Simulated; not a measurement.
# States layer by layer in SO₂ on blue phosphorene, other site

The density of states of SO₂ on blue phosphorene, other site, projected onto the atoms of each layer (PBE-D3(BJ), 6 × 6 k-points in the plane). Symbols along the top name the layers, the dashed line is the valence edge. The brightest or darkest 1 % of values share one colour.

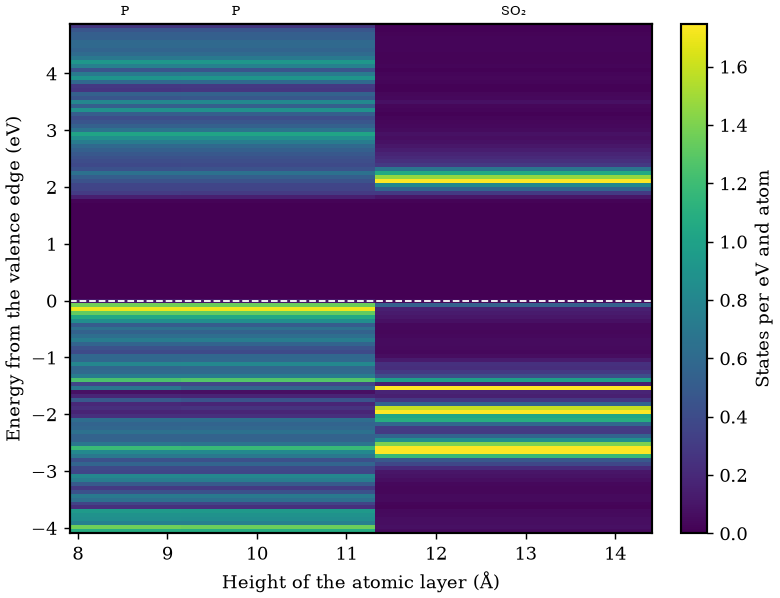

On this mesh of k-points the gap is 1.78 eV, and no layer has states in it. In the top 1 eV of the valence band the P layers at 8.5 and 9.8 Å have the most states per atom (0.76 per eV), in the lowest 1 eV of the conduction band the SO₂ layer at 12.9 Å (0.54).

Values given without a source come from calculations.

Run time: 1.9 min on 4 threads of Intel Xeon Platinum 8375C at 2.90GHz (Ice Lake), shared host (SCF and DOS, PBE-D3(BJ), P18SO2, 21 atoms, k-mesh 6×6×1, cutoff 420 eV).
